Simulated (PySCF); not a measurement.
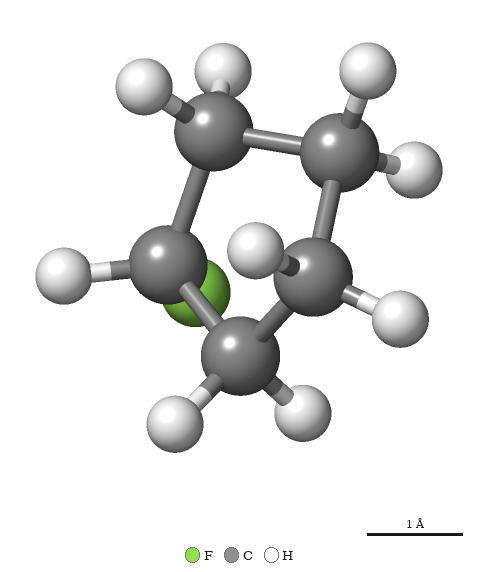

C5H9F, before the relaxation. The picture is a ball-and-stick view, seen from a free direction.

The start comes from GFN2-xTB. Its atoms were then displaced at random by about 0.01 Å.

Method: PySCF, PBE0-D3(BJ)/def2-TZVP geometry optimisation, gas phase.

```xyz
15

F     1.0755   -1.7996   -1.0095
C     0.7509   -1.0151    0.1002
C     1.1748    0.4408   -0.1418
C    -0.0243    1.2970    0.0883
C    -1.2051    0.3502   -0.2929
C    -0.7635   -0.9706    0.3172
H     1.2994   -1.4972    0.9272
H     2.0327    0.7381    0.5137
H     1.5301    0.5362   -1.1472
H    -0.0493    2.2027   -0.4946
H    -0.1475    1.5706    1.1527
H    -1.2650    0.2706   -1.3607
H    -2.1930    0.6987    0.0939
H    -1.2522   -1.8321   -0.1423
H    -0.9788   -1.0077    1.3886
```

**What does the optimiser find from here?**

F1 moves most after the best rigid fit: 0.45 Å. By element the largest moves are F 0.45 Å, H 0.40 Å, C 0.14 Å. Among the contacts that change: C3–C4 1.491 → 1.542 Å, C4–C5 1.561 → 1.529 Å, C3–H8 1.120 → 1.092 Å, C3–H9 1.071 → 1.091 Å. Bond angles that change, for instance: F1–C2–C6 111.0° → 108.5°, F1–C2–H7 103.6° → 106.1°, C3–C4–H11 112.3° → 109.9°. Among other motions, torsion angles change about C2–C3 by about 25°. The energy falls by 2.80 kcal/mol in 13 geometry steps.

The structure at the end:

```xyz
15

F     0.8399   -1.5428   -1.2881
C     0.7375   -1.0221    0.0055
C     1.2075    0.4321   -0.0057
C    -0.0705    1.2948    0.0042
C    -1.2101    0.3153   -0.2796
C    -0.7281   -0.9684    0.3866
H     1.3383   -1.6751    0.6428
H     1.8470    0.6425    0.8536
H     1.8104    0.5900   -0.9014
H    -0.0284    2.1153   -0.7134
H    -0.2100    1.7412    0.9928
H    -1.3098    0.1486   -1.3558
H    -2.1754    0.6619    0.0933
H    -1.2589   -1.8716    0.0820
H    -0.8046   -0.8790    1.4760
```

After the run, drawn alike:

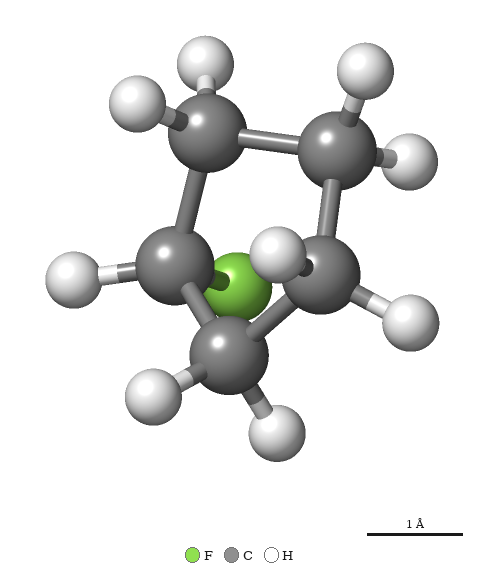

Run time: the PBE0-D3(BJ)/def2-TZVP geometry optimisation behind this (15 atoms in its input) took 5.8 min on one thread of Arm Neoverse V1, with a peak memory of 1.2 GiB. The host was shared with other jobs.
